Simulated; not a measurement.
# Run report: AlTaH$_{3}$Cl$_{4}$OF, molecular dynamics (part 1 of 5)

System: AlTaH$_{3}$Cl$_{4}$OF.
Method: RKS PBE/def2-SVP.

It belongs to a series of runs on one base structure; here: dynamics from the highest image of the converged band. Figures and captions count atoms from 1; the log counts them from 0 in places.

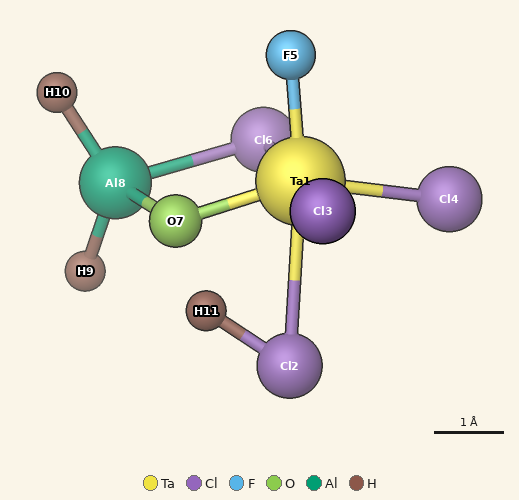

**Figure 1.** The starting structure (ball-and-stick view, seen at a tilt; atoms are numbered from 1 in the order of the input). Sticks mark near contacts.

**Input**
```yaml
crystal:
  periodic: [false, false, false]
  atoms:
    - { symbol: Ta, position_ang: [0.042417, -0.194444, 0.252475] }
    - { symbol: Cl, position_ang: [2.657404, -0.883135, -0.127386] }
    - { symbol: Cl, position_ang: [0.75551, 1.569669, 1.544492] }
    - { symbol: Cl, position_ang: [0.254728, 0.760053, -1.846301] }
    - { symbol: F, position_ang: [-1.74921, 0.096975, 0.686192] }
    - { symbol: Cl, position_ang: [-0.866634, -2.275179, -1.054139] }
    - { symbol: O, position_ang: [0.558471, -1.678338, 1.363926] }
    - { symbol: Al, position_ang: [-0.20395, -3.356023, 0.930401] }
    - { symbol: H, position_ang: [0.966997, -4.37582, 0.579407] }
    - { symbol: H, position_ang: [-1.495558, -3.633899, 1.814691] }
    - { symbol: H, position_ang: [1.853926, -1.570859, 0.880441] }
basis:
  gaussian: { orbitals: def2-SVP }
hamiltonian:
  xc: pbe
md:
  timestep: 0.5
  n_steps: 200
  ensemble: nve
  temperature: 100.0
  initial_velocities: maxwell_boltzmann
  seed: 3600
```

Machine: 4 threads of Intel Xeon (Sapphire Rapids), 32 GiB of memory available, shared host.

Command:
```bash
dft run input.yaml --threads 4 --pin off --max-ram 5120MiB --backend cpu --events-out ev --progress --plain --runs-dir out
```

**Output**
```
Engine: dft, x86_64-unknown-linux-gnu
Functional definition: PBE
  parameter kappa = 0.804
  parameter beta = 0.06672455060314922
  exchange = pbe_x(kappa = kappa, mu = beta*pi^2/3)
  correlation = pbe_c(beta = beta)
1742 factors; their error is unknown
mean field evaluation 1: about -63003.0927 eV, gradient 7.1e1 eV
mean field evaluation 2: about -62771.3800 eV, gradient 2.9e2 eV
mean field evaluation 4: about -63009.9930 eV, gradient 3.6e1 eV
mean field evaluation 8: about -63012.6597 eV, gradient 7.9e-1 eV
mean field evaluation 16: about -63012.5618 eV, gradient 1.6e-3 eV
mean field -63012.56175517 eV, -2315.6689330543 hartree, gradient 6.2e-5 eV, S^2 0.000000; 0 other end points of the search recorded, 0 dependent functions left out
the calculation of the forces begins
reference -63012.56182303 eV, -2315.6689355479 hartree; 57, 57 occupied and 108, 108 virtual orbitals, 1742 factors
md step     0: t =     0.00 fs  T =   100.0 K  F+E_penalty+E_count = -63012.56175517 eV  E_kin = 0.116334 eV  conserved = -63012.44542118 eV  (33 SCF iters)
these checks for a lower state are left out or cut short: starts, cluster_reference, orbital_swaps, neighbouring_geometries, increment
1742 factors; their error is unknown
mean field -63012.56149199 eV, -2315.6689233824 hartree, gradient 2.1e-5 eV, S^2 0.000000; 0 other end points of the search recorded, 0 dependent functions left out
the calculation of the forces begins
reference -63012.56155983 eV, -2315.6689258754 hartree; 57, 57 occupied and 108, 108 virtual orbitals, 1742 factors
md step     1: t =     0.50 fs  T =    99.8 K  F+E_penalty+E_count = -63012.56149199 eV  E_kin = 0.116072 eV  conserved = -63012.44541981 eV  (34 SCF iters)
[... from here on the SCF iterations and repeated set-up lines of each step are left out, up to the last step ...]
md step     2: t =     1.00 fs  T =    99.0 K  F+E_penalty+E_count = -63012.56055231 eV  E_kin = 0.115137 eV  conserved = -63012.44541520 eV  (34 SCF iters)
md step     3: t =     1.50 fs  T =    97.7 K  F+E_penalty+E_count = -63012.55901044 eV  E_kin = 0.113603 eV  conserved = -63012.44540780 eV  (34 SCF iters)
md step     4: t =     2.00 fs  T =    95.9 K  F+E_penalty+E_count = -63012.55698463 eV  E_kin = 0.111586 eV  conserved = -63012.44539827 eV  (33 SCF iters)
md step     5: t =     2.50 fs  T =    93.9 K  F+E_penalty+E_count = -63012.55462585 eV  E_kin = 0.109238 eV  conserved = -63012.44538791 eV  (33 SCF iters)
md step     6: t =     3.00 fs  T =    91.7 K  F+E_penalty+E_count = -63012.55210110 eV  E_kin = 0.106724 eV  conserved = -63012.44537739 eV  (33 SCF iters)
md step     7: t =     3.50 fs  T =    89.6 K  F+E_penalty+E_count = -63012.54957764 eV  E_kin = 0.104210 eV  conserved = -63012.44536783 eV  (34 SCF iters)
md step     8: t =     4.00 fs  T =    87.5 K  F+E_penalty+E_count = -63012.54720643 eV  E_kin = 0.101846 eV  conserved = -63012.44536016 eV  (34 SCF iters)
md step     9: t =     4.50 fs  T =    85.7 K  F+E_penalty+E_count = -63012.54510952 eV  E_kin = 0.099755 eV  conserved = -63012.44535479 eV  (33 SCF iters)
md step    10: t =     5.00 fs  T =    84.3 K  F+E_penalty+E_count = -63012.54337344 eV  E_kin = 0.098022 eV  conserved = -63012.44535169 eV  (34 SCF iters)
md step    11: t =     5.50 fs  T =    83.1 K  F+E_penalty+E_count = -63012.54204919 eV  E_kin = 0.096699 eV  conserved = -63012.44535035 eV  (33 SCF iters)
md step    12: t =     6.00 fs  T =    82.4 K  F+E_penalty+E_count = -63012.54115907 eV  E_kin = 0.095809 eV  conserved = -63012.44535018 eV  (34 SCF iters)
md step    13: t =     6.50 fs  T =    82.0 K  F+E_penalty+E_count = -63012.54070795 eV  E_kin = 0.095358 eV  conserved = -63012.44535007 eV  (33 SCF iters)
md step    14: t =     7.00 fs  T =    82.0 K  F+E_penalty+E_count = -63012.54069867 eV  E_kin = 0.095349 eV  conserved = -63012.44534918 eV  (33 SCF iters)
md step    15: t =     7.50 fs  T =    82.3 K  F+E_penalty+E_count = -63012.54114592 eV  E_kin = 0.095800 eV  conserved = -63012.44534604 eV  (33 SCF iters)
md step    16: t =     8.00 fs  T =    83.2 K  F+E_penalty+E_count = -63012.54209184 eV  E_kin = 0.096750 eV  conserved = -63012.44534160 eV  (33 SCF iters)
md step    17: t =     8.50 fs  T =    84.5 K  F+E_penalty+E_count = -63012.54360953 eV  E_kin = 0.098274 eV  conserved = -63012.44533519 eV  (34 SCF iters)
md step    18: t =     9.00 fs  T =    86.4 K  F+E_penalty+E_count = -63012.54580627 eV  E_kin = 0.100479 eV  conserved = -63012.44532741 eV  (33 SCF iters)
md step    19: t =     9.50 fs  T =    89.0 K  F+E_penalty+E_count = -63012.54881552 eV  E_kin = 0.103496 eV  conserved = -63012.44531939 eV  (36 SCF iters)
md step    20: t =    10.00 fs  T =    92.4 K  F+E_penalty+E_count = -63012.55278093 eV  E_kin = 0.107468 eV  conserved = -63012.44531313 eV  (33 SCF iters)
md step    21: t =    10.50 fs  T =    96.7 K  F+E_penalty+E_count = -63012.55783017 eV  E_kin = 0.112519 eV  conserved = -63012.44531071 eV  (33 SCF iters)
md step    22: t =    11.00 fs  T =   102.1 K  F+E_penalty+E_count = -63012.56404192 eV  E_kin = 0.118727 eV  conserved = -63012.44531534 eV  (34 SCF iters)
md step    23: t =    11.50 fs  T =   108.4 K  F+E_penalty+E_count = -63012.57140365 eV  E_kin = 0.126074 eV  conserved = -63012.44532998 eV  (34 SCF iters)
md step    24: t =    12.00 fs  T =   115.5 K  F+E_penalty+E_count = -63012.57976909 eV  E_kin = 0.134411 eV  conserved = -63012.44535790 eV  (34 SCF iters)
md step    25: t =    12.50 fs  T =   123.3 K  F+E_penalty+E_count = -63012.58882021 eV  E_kin = 0.143420 eV  conserved = -63012.44540017 eV  (34 SCF iters)
md step    26: t =    13.00 fs  T =   131.2 K  F+E_penalty+E_count = -63012.59805598 eV  E_kin = 0.152601 eV  conserved = -63012.44545479 eV  (34 SCF iters)
md step    27: t =    13.50 fs  T =   138.7 K  F+E_penalty+E_count = -63012.60683017 eV  E_kin = 0.161316 eV  conserved = -63012.44551415 eV  (34 SCF iters)
md step    28: t =    14.00 fs  T =   145.2 K  F+E_penalty+E_count = -63012.61447082 eV  E_kin = 0.168907 eV  conserved = -63012.44556339 eV  (33 SCF iters)
md step    29: t =    14.50 fs  T =   150.4 K  F+E_penalty+E_count = -63012.62049881 eV  E_kin = 0.174917 eV  conserved = -63012.44558173 eV  (34 SCF iters)
md step    30: t =    15.00 fs  T =   154.2 K  F+E_penalty+E_count = -63012.62491853 eV  E_kin = 0.179368 eV  conserved = -63012.44555076 eV  (34 SCF iters)
md step    31: t =    15.50 fs  T =   157.3 K  F+E_penalty+E_count = -63012.62846425 eV  E_kin = 0.182998 eV  conserved = -63012.44546614 eV  (34 SCF iters)
md step    32: t =    16.00 fs  T =   161.0 K  F+E_penalty+E_count = -63012.63261511 eV  E_kin = 0.187263 eV  conserved = -63012.44535230 eV  (34 SCF iters)
md step    33: t =    16.50 fs  T =   166.7 K  F+E_penalty+E_count = -63012.63919726 eV  E_kin = 0.193936 eV  conserved = -63012.44526117 eV  (34 SCF iters)
md step    34: t =    17.00 fs  T =   175.7 K  F+E_penalty+E_count = -63012.64960261 eV  E_kin = 0.204353 eV  conserved = -63012.44525006 eV  (34 SCF iters)
md step    35: t =    17.50 fs  T =   187.9 K  F+E_penalty+E_count = -63012.66396527 eV  E_kin = 0.218621 eV  conserved = -63012.44534438 eV  (33 SCF iters)
md step    36: t =    18.00 fs  T =   202.3 K  F+E_penalty+E_count = -63012.68081397 eV  E_kin = 0.235297 eV  conserved = -63012.44551732 eV  (33 SCF iters)
md step    37: t =    18.50 fs  T =   216.4 K  F+E_penalty+E_count = -63012.69749071 eV  E_kin = 0.251788 eV  conserved = -63012.44570284 eV  (34 SCF iters)
md step    38: t =    19.00 fs  T =   228.1 K  F+E_penalty+E_count = -63012.71114125 eV  E_kin = 0.265308 eV  conserved = -63012.44583326 eV  (33 SCF iters)
md step    39: t =    19.50 fs  T =   235.4 K  F+E_penalty+E_count = -63012.71973903 eV  E_kin = 0.273868 eV  conserved = -63012.44587059 eV  (33 SCF iters)
md step    40: t =    20.00 fs  T =   238.0 K  F+E_penalty+E_count = -63012.72267713 eV  E_kin = 0.276862 eV  conserved = -63012.44581503 eV  (33 SCF iters)
md step    41: t =    20.50 fs  T =   236.5 K  F+E_penalty+E_count = -63012.72079423 eV  E_kin = 0.275102 eV  conserved = -63012.44569247 eV  (35 SCF iters)
md step    42: t =    21.00 fs  T =   232.5 K  F+E_penalty+E_count = -63012.71599396 eV  E_kin = 0.270456 eV  conserved = -63012.44553832 eV  (34 SCF iters)
md step    43: t =    21.50 fs  T =   228.1 K  F+E_penalty+E_count = -63012.71070076 eV  E_kin = 0.265315 eV  conserved = -63012.44538542 eV  (33 SCF iters)
md step    44: t =    22.00 fs  T =   225.3 K  F+E_penalty+E_count = -63012.70733505 eV  E_kin = 0.262075 eV  conserved = -63012.44526025 eV  (33 SCF iters)
md step    45: t =    22.50 fs  T =   225.8 K  F+E_penalty+E_count = -63012.70788224 eV  E_kin = 0.262699 eV  conserved = -63012.44518337 eV  (33 SCF iters)
md step    46: t =    23.00 fs  T =   230.7 K  F+E_penalty+E_count = -63012.71355797 eV  E_kin = 0.268387 eV  conserved = -63012.44517101 eV  (33 SCF iters)
md step    47: t =    23.50 fs  T =   240.1 K  F+E_penalty+E_count = -63012.72454793 eV  E_kin = 0.279312 eV  conserved = -63012.44523616 eV  (33 SCF iters)
md step    48: t =    24.00 fs  T =   253.1 K  F+E_penalty+E_count = -63012.73981784 eV  E_kin = 0.294432 eV  conserved = -63012.44538539 eV  (33 SCF iters)
md step    49: t =    24.50 fs  T =   267.7 K  F+E_penalty+E_count = -63012.75704785 eV  E_kin = 0.311438 eV  conserved = -63012.44561034 eV  (34 SCF iters)
md step    50: t =    25.00 fs  T =   281.0 K  F+E_penalty+E_count = -63012.77282462 eV  E_kin = 0.326952 eV  conserved = -63012.44587309 eV  (34 SCF iters)
md step    51: t =    25.50 fs  T =   289.9 K  F+E_penalty+E_count = -63012.78329570 eV  E_kin = 0.337200 eV  conserved = -63012.44609535 eV  (34 SCF iters)
md step    52: t =    26.00 fs  T =   291.6 K  F+E_penalty+E_count = -63012.78542810 eV  E_kin = 0.339266 eV  conserved = -63012.44616234 eV  (34 SCF iters)
md step    53: t =    26.50 fs  T =   286.0 K  F+E_penalty+E_count = -63012.77870629 eV  E_kin = 0.332726 eV  conserved = -63012.44598041 eV  (34 SCF iters)
md step    54: t =    27.00 fs  T =   275.8 K  F+E_penalty+E_count = -63012.76642213 eV  E_kin = 0.320856 eV  conserved = -63012.44556631 eV  (33 SCF iters)
md step    55: t =    27.50 fs  T =   266.6 K  F+E_penalty+E_count = -63012.75521983 eV  E_kin = 0.310108 eV  conserved = -63012.44511148 eV  (33 SCF iters)
md step    56: t =    28.00 fs  T =   264.1 K  F+E_penalty+E_count = -63012.75212150 eV  E_kin = 0.307225 eV  conserved = -63012.44489662 eV  (34 SCF iters)
md step    57: t =    28.50 fs  T =   271.0 K  F+E_penalty+E_count = -63012.76038181 eV  E_kin = 0.315308 eV  conserved = -63012.44507419 eV  (34 SCF iters)
md step    58: t =    29.00 fs  T =   285.2 K  F+E_penalty+E_count = -63012.77729509 eV  E_kin = 0.331768 eV  conserved = -63012.44552724 eV  (34 SCF iters)
md step    59: t =    29.50 fs  T =   300.8 K  F+E_penalty+E_count = -63012.79590541 eV  E_kin = 0.349931 eV  conserved = -63012.44597469 eV  (34 SCF iters)
md step    60: t =    30.00 fs  T =   312.0 K  F+E_penalty+E_count = -63012.80915777 eV  E_kin = 0.362962 eV  conserved = -63012.44619618 eV  (33 SCF iters)
md step    61: t =    30.50 fs  T =   315.6 K  F+E_penalty+E_count = -63012.81329157 eV  E_kin = 0.367146 eV  conserved = -63012.44614526 eV  (33 SCF iters)
md step    62: t =    31.00 fs  T =   311.9 K  F+E_penalty+E_count = -63012.80871794 eV  E_kin = 0.362811 eV  conserved = -63012.44590744 eV  (35 SCF iters)
md step    63: t =    31.50 fs  T =   303.7 K  F+E_penalty+E_count = -63012.79886461 eV  E_kin = 0.353261 eV  conserved = -63012.44560350 eV  (33 SCF iters)
md step    64: t =    32.00 fs  T =   294.9 K  F+E_penalty+E_count = -63012.78835424 eV  E_kin = 0.343025 eV  conserved = -63012.44532929 eV  (34 SCF iters)
md step    65: t =    32.50 fs  T =   289.1 K  F+E_penalty+E_count = -63012.78146837 eV  E_kin = 0.336327 eV  conserved = -63012.44514170 eV  (34 SCF iters)
md step    66: t =    33.00 fs  T =   288.9 K  F+E_penalty+E_count = -63012.78117993 eV  E_kin = 0.336111 eV  conserved = -63012.44506854 eV  (34 SCF iters)
md step    67: t =    33.50 fs  T =   295.3 K  F+E_penalty+E_count = -63012.78865435 eV  E_kin = 0.343533 eV  conserved = -63012.44512101 eV  (34 SCF iters)
md step    68: t =    34.00 fs  T =   307.5 K  F+E_penalty+E_count = -63012.80305140 eV  E_kin = 0.357753 eV  conserved = -63012.44529838 eV  (34 SCF iters)
md step    69: t =    34.50 fs  T =   323.2 K  F+E_penalty+E_count = -63012.82156403 eV  E_kin = 0.375982 eV  conserved = -63012.44558182 eV  (33 SCF iters)
md step    70: t =    35.00 fs  T =   338.6 K  F+E_penalty+E_count = -63012.83979123 eV  E_kin = 0.393874 eV  conserved = -63012.44591735 eV  (33 SCF iters)
md step    71: t =    35.50 fs  T =   349.4 K  F+E_penalty+E_count = -63012.85267730 eV  E_kin = 0.406477 eV  conserved = -63012.44620033 eV  (33 SCF iters)
md step    72: t =    36.00 fs  T =   352.4 K  F+E_penalty+E_count = -63012.85620601 eV  E_kin = 0.409922 eV  conserved = -63012.44628415 eV  (33 SCF iters)
md step    73: t =    36.50 fs  T =   346.9 K  F+E_penalty+E_count = -63012.84961978 eV  E_kin = 0.403570 eV  conserved = -63012.44604945 eV  (33 SCF iters)
md step    74: t =    37.00 fs  T =   336.6 K  F+E_penalty+E_count = -63012.83705987 eV  E_kin = 0.391532 eV  conserved = -63012.44552790 eV  (33 SCF iters)
md step    75: t =    37.50 fs  T =   328.2 K  F+E_penalty+E_count = -63012.82683492 eV  E_kin = 0.381857 eV  conserved = -63012.44497828 eV  (34 SCF iters)
md step    76: t =    38.00 fs  T =   328.9 K  F+E_penalty+E_count = -63012.82741067 eV  E_kin = 0.382654 eV  conserved = -63012.44475652 eV  (35 SCF iters)
md step    77: t =    38.50 fs  T =   341.4 K  F+E_penalty+E_count = -63012.84215719 eV  E_kin = 0.397137 eV  conserved = -63012.44502060 eV  (35 SCF iters)
md step    78: t =    39.00 fs  T =   362.3 K  F+E_penalty+E_count = -63012.86706334 eV  E_kin = 0.421485 eV  conserved = -63012.44557883 eV  (34 SCF iters)
md step    79: t =    39.50 fs  T =   384.6 K  F+E_penalty+E_count = -63012.89351621 eV  E_kin = 0.447443 eV  conserved = -63012.44607288 eV  (34 SCF iters)
md step    80: t =    40.00 fs  T =   401.7 K  F+E_penalty+E_count = -63012.91361444 eV  E_kin = 0.467348 eV  conserved = -63012.44626673 eV  (34 SCF iters)
md step    81: t =    40.50 fs  T =   410.6 K  F+E_penalty+E_count = -63012.92387042 eV  E_kin = 0.477721 eV  conserved = -63012.44614907 eV  (35 SCF iters)
md step    82: t =    41.00 fs  T =   412.4 K  F+E_penalty+E_count = -63012.92562293 eV  E_kin = 0.479775 eV  conserved = -63012.44584764 eV  (34 SCF iters)
md step    83: t =    41.50 fs  T =   410.7 K  F+E_penalty+E_count = -63012.92325063 eV  E_kin = 0.477744 eV  conserved = -63012.44550708 eV  (34 SCF iters)
md step    84: t =    42.00 fs  T =   409.8 K  F+E_penalty+E_count = -63012.92194752 eV  E_kin = 0.476717 eV  conserved = -63012.44523052 eV  (35 SCF iters)
md step    85: t =    42.50 fs  T =   413.4 K  F+E_penalty+E_count = -63012.92604093 eV  E_kin = 0.480968 eV  conserved = -63012.44507305 eV  (34 SCF iters)
md step    86: t =    43.00 fs  T =   423.8 K  F+E_penalty+E_count = -63012.93802540 eV  E_kin = 0.492966 eV  conserved = -63012.44505916 eV  (34 SCF iters)
md step    87: t =    43.50 fs  T =   440.9 K  F+E_penalty+E_count = -63012.95811809 eV  E_kin = 0.512923 eV  conserved = -63012.44519493 eV  (34 SCF iters)
md step    88: t =    44.00 fs  T =   463.1 K  F+E_penalty+E_count = -63012.98416407 eV  E_kin = 0.538697 eV  conserved = -63012.44546720 eV  (33 SCF iters)
md step    89: t =    44.50 fs  T =   486.6 K  F+E_penalty+E_count = -63013.01190125 eV  E_kin = 0.566072 eV  conserved = -63012.44582957 eV  (34 SCF iters)
md step    90: t =    45.00 fs  T =   506.8 K  F+E_penalty+E_count = -63013.03578965 eV  E_kin = 0.589608 eV  conserved = -63012.44618211 eV  (33 SCF iters)
md step    91: t =    45.50 fs  T =   519.5 K  F+E_penalty+E_count = -63013.05066664 eV  E_kin = 0.604298 eV  conserved = -63012.44636819 eV  (34 SCF iters)
md step    92: t =    46.00 fs  T =   522.6 K  F+E_penalty+E_count = -63013.05416692 eV  E_kin = 0.607936 eV  conserved = -63012.44623075 eV  (34 SCF iters)
md step    93: t =    46.50 fs  T =   518.5 K  F+E_penalty+E_count = -63013.04895780 eV  E_kin = 0.603212 eV  conserved = -63012.44574573 eV  (34 SCF iters)
md step    94: t =    47.00 fs  T =   513.8 K  F+E_penalty+E_count = -63013.04282901 eV  E_kin = 0.597687 eV  conserved = -63012.44514183 eV  (34 SCF iters)
md step    95: t =    47.50 fs  T =   516.0 K  F+E_penalty+E_count = -63013.04507346 eV  E_kin = 0.600255 eV  conserved = -63012.44481895 eV  (34 SCF iters)
md step    96: t =    48.00 fs  T =   529.1 K  F+E_penalty+E_count = -63013.06056539 eV  E_kin = 0.615538 eV  conserved = -63012.44502690 eV  (34 SCF iters)
md step    97: t =    48.50 fs  T =   550.6 K  F+E_penalty+E_count = -63013.08615776 eV  E_kin = 0.640536 eV  conserved = -63012.44562169 eV  (34 SCF iters)
md step    98: t =    49.00 fs  T =   573.0 K  F+E_penalty+E_count = -63013.11277734 eV  E_kin = 0.666573 eV  conserved = -63012.44620442 eV  (33 SCF iters)
md step    99: t =    49.50 fs  T =   588.7 K  F+E_penalty+E_count = -63013.13128200 eV  E_kin = 0.684814 eV  conserved = -63012.44646798 eV  (34 SCF iters)
md step   100: t =    50.00 fs  T =   593.8 K  F+E_penalty+E_count = -63013.13718919 eV  E_kin = 0.690825 eV  conserved = -63012.44636381 eV  (33 SCF iters)
md step   101: t =    50.50 fs  T =   589.4 K  F+E_penalty+E_count = -63013.13166470 eV  E_kin = 0.685638 eV  conserved = -63012.44602685 eV  (34 SCF iters)
md step   102: t =    51.00 fs  T =   579.4 K  F+E_penalty+E_count = -63013.11965824 eV  E_kin = 0.674028 eV  conserved = -63012.44563024 eV  (33 SCF iters)
md step   103: t =    51.50 fs  T =   569.0 K  F+E_penalty+E_count = -63013.10726491 eV  E_kin = 0.661962 eV  conserved = -63012.44530321 eV  (33 SCF iters)
md step   104: t =    52.00 fs  T =   562.6 K  F+E_penalty+E_count = -63013.09962686 eV  E_kin = 0.654508 eV  conserved = -63012.44511839 eV  (35 SCF iters)
md step   105: t =    52.50 fs  T =   562.7 K  F+E_penalty+E_count = -63013.09968270 eV  E_kin = 0.654574 eV  conserved = -63012.44510854 eV  (34 SCF iters)
md step   106: t =    53.00 fs  T =   569.3 K  F+E_penalty+E_count = -63013.10759146 eV  E_kin = 0.662313 eV  conserved = -63012.44527855 eV  (33 SCF iters)
md step   107: t =    53.50 fs  T =   580.3 K  F+E_penalty+E_count = -63013.12065785 eV  E_kin = 0.675053 eV  conserved = -63012.44560464 eV  (34 SCF iters)
md step   108: t =    54.00 fs  T =   591.2 K  F+E_penalty+E_count = -63013.13378498 eV  E_kin = 0.687768 eV  conserved = -63012.44601679 eV  (33 SCF iters)
md step   109: t =    54.50 fs  T =   596.8 K  F+E_penalty+E_count = -63013.14069724 eV  E_kin = 0.694319 eV  conserved = -63012.44637797 eV  (34 SCF iters)
md step   110: t =    55.00 fs  T =   592.8 K  F+E_penalty+E_count = -63013.13616823 eV  E_kin = 0.689673 eV  conserved = -63012.44649549 eV  (33 SCF iters)
md step   111: t =    55.50 fs  T =   578.3 K  F+E_penalty+E_count = -63013.11895365 eV  E_kin = 0.672740 eV  conserved = -63012.44621345 eV  (34 SCF iters)
```

The PBE/def2-SVP dynamics run behind this (11 atoms in its input) took 10 min of wall time on 4 threads of Intel Xeon Platinum 8488C (Sapphire Rapids). The machine was shared, and the program was a development build.
